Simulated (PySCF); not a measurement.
C5H7FO2: NMR shielding calculation

- system: C5H7FO2
- method: GIAO PBE0/pcSseg-1 NMR shielding, non-relativistic, gas phase (PySCF 2.14.0)

The geometry comes from this level: GFN2-xTB. Figures and captions count atoms from 1; the log counts them from 0 in places.

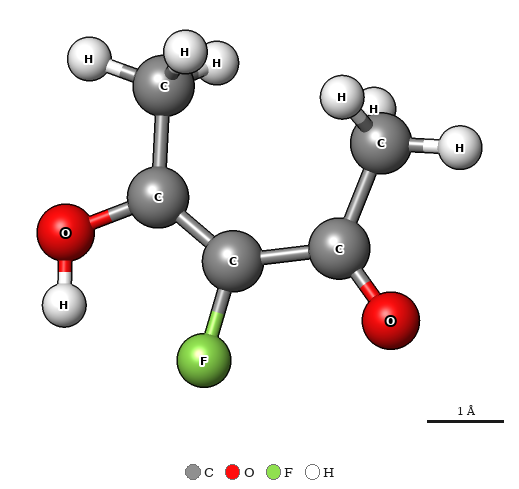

Fig. 1: The structure (ball-and-stick view, seen at a tilt). Bond lengths as drawn: C–C 1.35 to 1.51 Å, C–F 1.38 Å, C–H 1.09 Å, C–O 1.21 to 1.34 Å and H–O 0.97 Å.

**Input file**
```
{"job": {"kind": "nmr", "xc": "PBE0", "basis": "pcSseg-1", "pop": false}, "charge": 0, "multiplicity": 1}
C      1.790229     0.333065    -0.628657
C      1.426743    -0.390063     0.645624
O      2.272833    -0.827995     1.392758
C      0.004015    -0.552322     0.958269
F     -0.197792    -1.232543     2.139427
C     -1.142936    -0.181460     0.344213
C     -1.284842     0.564479    -0.940148
O     -2.332196    -0.483836     0.894086
H      1.385278    -0.186642    -1.492356
H      1.406888     1.349358    -0.615864
H      2.874435     0.361118    -0.704363
H     -0.843134     0.015039    -1.767293
H     -2.347512     0.693107    -1.129912
H     -0.816159     1.543321    -0.882865
H     -2.210033    -0.967068     1.726500
```

The first line tells a small driver script what to run in PySCF; the rest is the geometry in Å.

Launch command:
```bash
OMP_NUM_THREADS=1 python <driver script> task.json out
```

**What the program printed**
```
coarse grid: 13032 points
cycle   1  E = -444.1981950141  dE =  1.287e+00  |g| = 1.039e+00  |ddm| = 3.559e+00
cycle   2  E = -443.5225634321  dE =  6.756e-01  |g| = 2.119e+00  |ddm| = 3.736e+00
cycle   3  E = -444.3913435762  dE = -8.688e-01  |g| = 2.658e-01  |ddm| = 3.044e+00
cycle   4  E = -444.4034042658  dE = -1.206e-02  |g| = 1.234e-01  |ddm| = 2.956e-01
cycle   5  E = -444.4057977671  dE = -2.394e-03  |g| = 4.298e-02  |ddm| = 1.267e-01
cycle   6  E = -444.4061942646  dE = -3.965e-04  |g| = 1.098e-02  |ddm| = 4.406e-02
cycle   7  E = -444.4062195631  dE = -2.530e-05  |g| = 4.062e-03  |ddm| = 1.213e-02
cycle   8  E = -444.4062227957  dE = -3.233e-06  |g| = 1.083e-03  |ddm| = 3.877e-03
final grid: 127664 points
cycle   9  E = -444.4813980224  dE = -3.279e-05  |g| = 1.450e-02  |ddm| = 3.611e-02
cycle  10  E = -444.4812940268  dE =  1.040e-04  |g| = 2.761e-02  |ddm| = 3.347e-02
cycle  11  E = -444.4814369904  dE = -1.430e-04  |g| = 3.010e-03  |ddm| = 2.514e-02
cycle  12  E = -444.4814387675  dE = -1.777e-06  |g| = 5.076e-04  |ddm| = 2.961e-03
cycle  13  E = -444.4814388039  dE = -3.633e-08  |g| = 2.133e-04  |ddm| = 5.300e-04
cycle  14  E = -444.4814388121  dE = -8.269e-09  |g| = 6.158e-05  |ddm| = 2.086e-04
cycle  15  E = -444.4814388129  dE = -8.081e-10  |g| = 2.335e-05  |ddm| = 7.375e-05
```

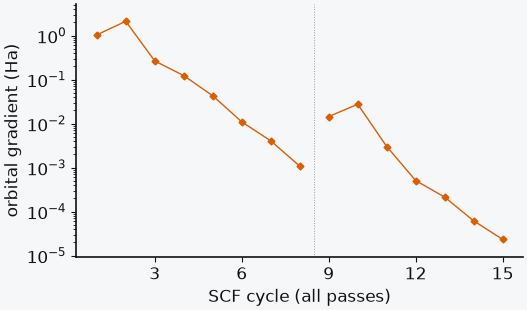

Fig. 2: Convergence of the self-consistent field: orbital gradient against the SCF cycle. The dotted line marks the change from a coarse to the final integration grid. The first 8 cycles use a coarse grid, the final grid takes over at cycle 9, and the field converges after 15 cycles in all.

```
converged SCF energy = -444.4814388129

GIAO shielding tensors (ppm)
atom      isotropic    diamagn.    paramagn.     s11        s22        s33       span
  0 C      154.664     254.680    -100.017    137.231    144.397    182.363     45.132
  1 C        0.411     249.000    -248.589    -92.279     -5.374     98.887    191.166
  2 O     -306.524     394.254    -700.778   -914.454   -366.334    361.216   1275.670
  3 C       34.237     253.768    -219.530    -13.423     34.110     82.025     95.448
  4 F      349.257     474.398    -125.141    312.484    322.637    412.650    100.167
  5 C       27.491     256.607    -229.117    -54.472     22.680    114.264    168.736
  6 C      166.147     250.146     -83.999    153.737    162.103    182.602     28.865
  7 O      195.526     386.225    -190.700    151.963    174.383    260.230    108.267
  8 H       29.608      31.752      -2.144     26.096     30.305     32.424      6.328
  9 H       29.606      31.757      -2.151     26.079     30.326     32.413      6.334
 10 H       29.373      28.971       0.402     25.957     27.681     34.482      8.524
 11 H       29.285      30.391      -1.106     25.553     27.840     34.461      8.908
 12 H       29.498      27.922       1.576     24.988     28.672     34.835      9.847
 13 H       29.286      30.405      -1.120     25.547     27.853     34.457      8.910
 14 H       25.998      32.494      -6.496     16.453     27.010     34.532     18.079
```

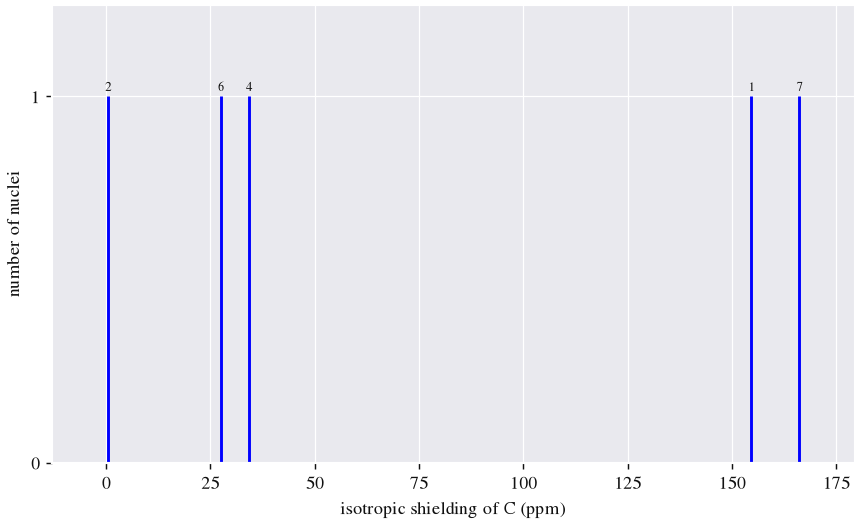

Fig. 3: Isotropic shieldings of the carbon nuclei in this fixed geometry, labelled by atom number; shielding grows to the right, so chemical shift grows to the left. The least shielded is C2 (0.4 ppm), the most shielded C7 (166.1 ppm).

**Summary**

```csv
quantity,value
outcome,converged
total energy,−444.481439 hartree
HOMO,−7.02 eV
LUMO,−1.28 eV
dipole moment,4.27 D
"isotropic shielding, C",0.4 to 166.1 ppm
"isotropic shielding, O",−306.5 to 195.5 ppm
"isotropic shielding, F",349.3 ppm
"isotropic shielding, H",26.0 to 29.6 ppm
hardware,"1 CPU thread, shared host"
wall time,15 s
peak memory,0.78 GiB
```

Hardware used: one thread of Intel Xeon 6975P-C. The machine was shared with other jobs.
